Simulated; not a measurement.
**Al₃O₂: single-point calculation**

- system: Al₃O₂ (5 atoms in the cell)
- method: DFT, PBE, plane waves, PAW

The structure was made by swapping elements on the sites of another compound; it need not be a known phase. The run did not end well.

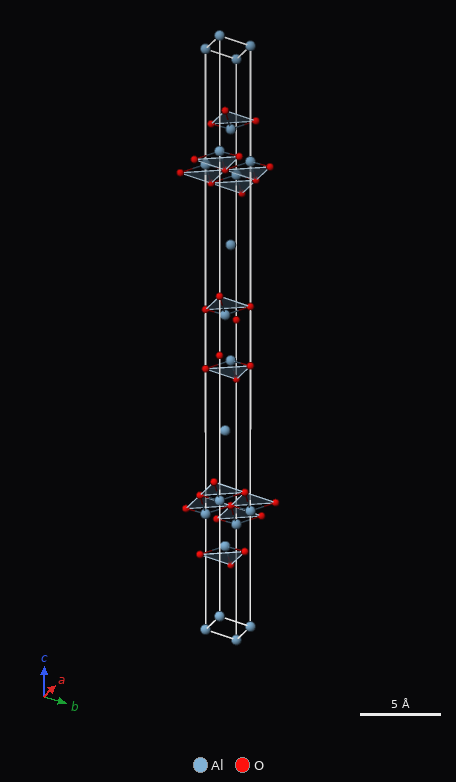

Fig. 1: The input geometry (polyhedral view of the cell 3 times as large as that of the calculation, set on its symmetry axes, seen at an oblique angle; polyhedra are completed across the faces of the cell).

### Input
```yaml
crystal:
  lattice:
    - [1.4457172645, 0.8346852518, 12.7959454148]
    - [-1.4457172645, 0.8346852518, 12.7959454148]
    - [0.0, -1.6693705037, 12.7959454148]
  atoms:
    - { symbol: Al, position: [0.0, 0.0, 0.0] }
    - { symbol: Al, position: [0.1991399976, 0.1991399976, 0.1991399976] }
    - { symbol: Al, position: [0.8008600024, 0.8008600024, 0.8008600024] }
    - { symbol: O, position: [0.4489982418, 0.4489982418, 0.4489982418] }
    - { symbol: O, position: [0.5510017582, 0.5510017582, 0.5510017582] }
  symmetry: { detect: false }
basis:
  ecutwfc: 420
  xc_grid: 1
kpoints:
  mp_grid: { grid: [12, 12, 12] }
hamiltonian:
  xc: pbe
scf:
  occupations: { method: gaussian, width: 0.1 }
output:
  forces: true
  eigenvalues: true
  stress: true
```

Launch command:
```bash
dft run input.yaml --threads 1 --pin off --max-ram 2560MiB --backend cpu --events-out ev --progress --plain --runs-dir out
```

### Log
```
basis.fft_grid_basis auto: the FFT boxes are laid along the combinations [[1, 0, -1], [0, 1, -1], [0, 0, 1]] of the cell's own vectors, 2.891, 2.891 and 12.904 Å long. The dense box has 20×20×90 points. Along the cell's own vectors, as sized, it would have 90×90×90, 20.25 times as many. Of the 12 symmetry operations that the crystal satisfies within crystal.symmetry.tolerance (time reversal apart; of a slab, those that keep its plane) the dense box along the cell's own vectors carries 12, and the one as laid loses 8 of those. basis.fft_grid_basis: typed keeps the cell's own vectors: state it where this run's energies or levels are differenced outside the engine with another run's, or held beside a run that keeps those vectors.
Engine: dft, x86_64-unknown-linux-gnu
Pseudopotentials: kind: paw
Pseudopotential: Al, paw, valence charge 3, recommended cutoff 420 eV (normal), Al.paw
Pseudopotential: O, paw, valence charge 6, recommended cutoff 420 eV (normal), O.paw
Functional definition: PBE
  parameter kappa = 0.804
  parameter beta = 0.06672455060314922
  exchange = pbe_x(kappa = kappa, mu = beta*pi^2/3)
  correlation = pbe_c(beta = beta)
Crystal: 5 atoms, lattice volume = 92.647 Å³
Basis set: ecut = 420 eV, 1801 PW (Γ), FFT grids on a1−a3, a2−a3, a3
Bands: 16, of which v1, the nominal top of the filled ones, is band 11 counted from 1 (10 counted from 0)
Symmetry: 1 space group operations
k-points: 868 of 1728 (time reversal used)
Non-local potential: Al, projectors of the file, l = 0: 2, l = 1: 2, l = 2: 1
Non-local potential: O, projectors of the file, l = 0: 2, l = 1: 2, l = 2: 1
PAW form: soft (Blöchl's): semilocal exchange-correlation on the pseudo side does not see the compensation charge
PAW one-centre angular grid: Al, 110 points (default); XC on 64 Gauss nodes
PAW one-centre angular grid: O, 110 points (default); XC on 64 Gauss nodes
Initial density: superposition of atomic densities (neutral atoms: chi_scale 0, normalization atom), corrected by the library's trained network
Initial wavefunctions: pseudopotential atomic-orbital guess
Functional: x = pbe(κ = 0.804, μ = 0.2195149727645171), c = pbe(β = 0.06672455060314922)
SCF iter   1: F=—  HF=-2750.583276 eV  |F-HF|=—  |Δ(HF+E_count)|=         —  Δρ=8.69e-3  dr2=1.15e0  ethr=1.77e-3  ⟨swp⟩=6.6  Hψ=92930  notcnv=0
preconditioner: auto → LDOS  [metal: Δε(μ)=0.050 eV  Ē_g=9.353 eV  σ=0.100 eV  W_gap=0.28  n_scr=8 (ndim 8)  ℏωp=15.9 eV  f_vac=0.144  D(μ)=3.01/eV (n_scr^D=8)  β→1.0]
SCF iter   2: F=—  HF=-2750.550119 eV  |F-HF|=—  |Δ(HF+E_count)|=   3.32e-2  Δρ=2.92e-3  dr2=9.29e-2  ethr=1.77e-3  ⟨swp⟩=1.5  Hψ=21805  notcnv=0  defer=440
SCF iter   3: F=—  HF=-2750.542459 eV  |F-HF|=—  |Δ(HF+E_count)|=   7.66e-3  Δρ=1.48e-3  dr2=2.53e-2  ethr=4.42e-4  ⟨swp⟩=2.0  Hψ=15034  notcnv=0  defer=755
SCF iter   4: F=—  HF=-2750.541262 eV  |F-HF|=—  |Δ(HF+E_count)|=   1.20e-3  Δρ=1.10e-3  dr2=1.41e-2  ethr=1.20e-4  ⟨swp⟩=1.0  Hψ=15441  notcnv=0  defer=755
SCF iter   5: F=—  HF=-2750.540144 eV  |F-HF|=—  |Δ(HF+E_count)|=   1.12e-3  Δρ=7.31e-4  dr2=8.87e-3  ethr=6.71e-5  ⟨swp⟩=1.0  Hψ=17112  notcnv=0  defer=773
SCF iter   6: F=—  HF=-2750.538090 eV  |F-HF|=—  |Δ(HF+E_count)|=   2.05e-3  Δρ=4.05e-4  dr2=3.76e-3  ethr=4.22e-5  ⟨swp⟩=1.1  Hψ=13296  notcnv=0  defer=797
SCF iter   7: F=—  HF=-2750.537352 eV  |F-HF|=—  |Δ(HF+E_count)|=   7.38e-4  Δρ=3.22e-4  dr2=1.88e-3  ethr=1.79e-5  ⟨swp⟩=1.3  Hψ=18495  notcnv=0  defer=739
SCF iter   8: F=—  HF=-2750.537208 eV  |F-HF|=—  |Δ(HF+E_count)|=   1.44e-4  Δρ=5.06e-5  dr2=4.13e-5  ethr=8.96e-6  ⟨swp⟩=1.0  Hψ=15162  notcnv=0  defer=736
```

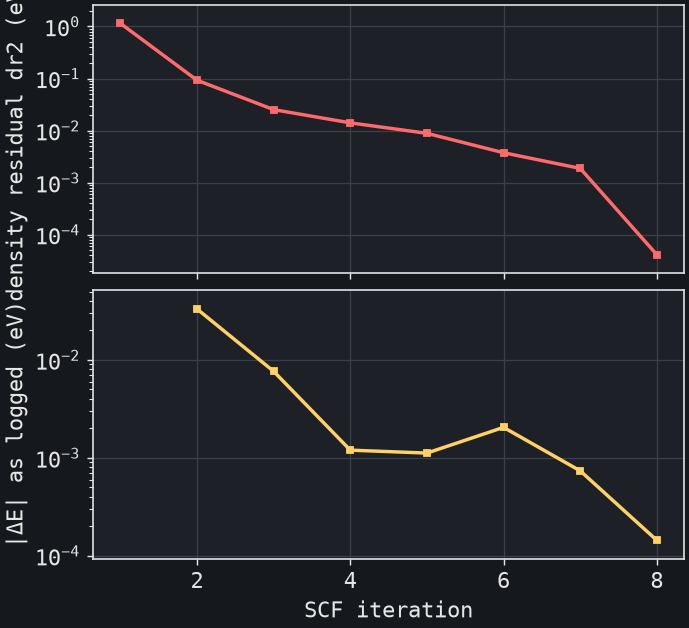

Fig. 2: Convergence of the self-consistent field: density residual dr2 and size of the energy change against the SCF iteration. The run ended after 8 iterations.

```
Error: SIGTERM received: cancelled by the caller after 8 completed SCF iterations
```

### What the run reported

| quantity | value |
| --- | --- |
| outcome | stopped at the time limit |
| space group (tolerance 0.01 Å) | R-3m (166) |
| hardware | 1 thread of Intel Xeon (Granite Rapids), 192 GiB of memory available, shared host |
| wall time | 47 s |
| peak memory | 1.4 GiB |

### Diagnosis

Settings chosen away from the usual ones: basis.xc_grid set to 1; crystal.symmetry set to {"detect": false}. The run was cut off by its time limit, so the output is incomplete.
